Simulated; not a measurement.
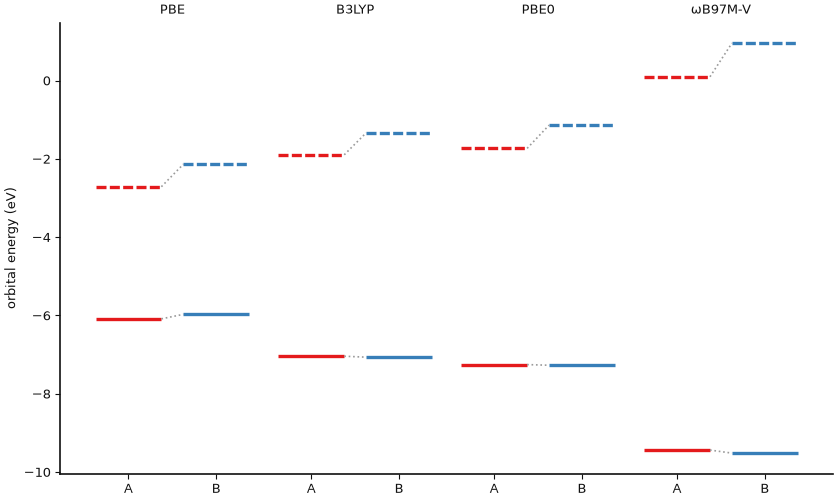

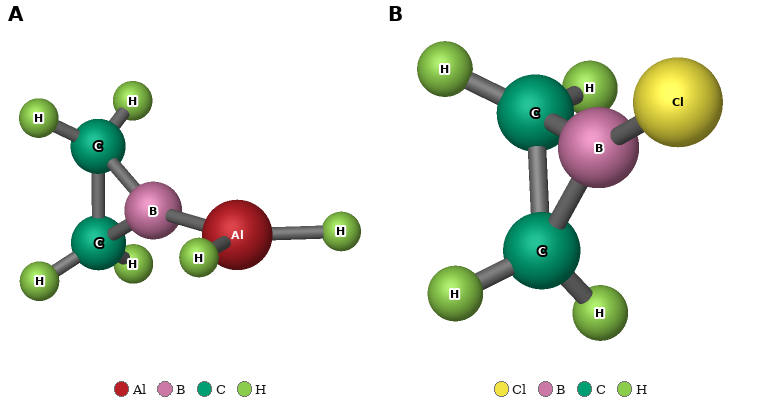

One change: A, C₂H₆AlB (SMILES [AlH2][B]1CC1), becomes B, C₂H₄BCl (SMILES ClB1CC1). AlH₂ on B is replaced by Cl. HOMO (solid) and LUMO (dashed) computed in def2-TZVPP at PBE0-D4/def2-TZVP geometries, both minima by their frequencies, gas phase. Empty levels above zero depend strongly on the basis.

Question: What does the change do to HOMO and LUMO?

Answer: PBE: the HOMO rises by 0.12 eV, the LUMO rises by 0.57 eV, and the separation goes from 3.38 to 3.83 eV. B3LYP: the HOMO falls by 0.02 eV, the LUMO rises by 0.56 eV, and the separation goes from 5.15 to 5.73 eV. PBE0: the HOMO falls by 0.02 eV, the LUMO rises by 0.59 eV, and the separation goes from 5.52 to 6.13 eV. ωB97M-V: the HOMO falls by 0.08 eV, the LUMO rises by 0.86 eV, and the separation goes from 9.54 to 10.47 eV.

Question: Do the functionals agree on the effect?

Answer: Not on every direction; the HOMO shift lies between −0.08 and 0.12 eV and the LUMO shift between 0.56 and 0.86 eV, while the separations themselves differ by up to 6.6 eV between functionals.
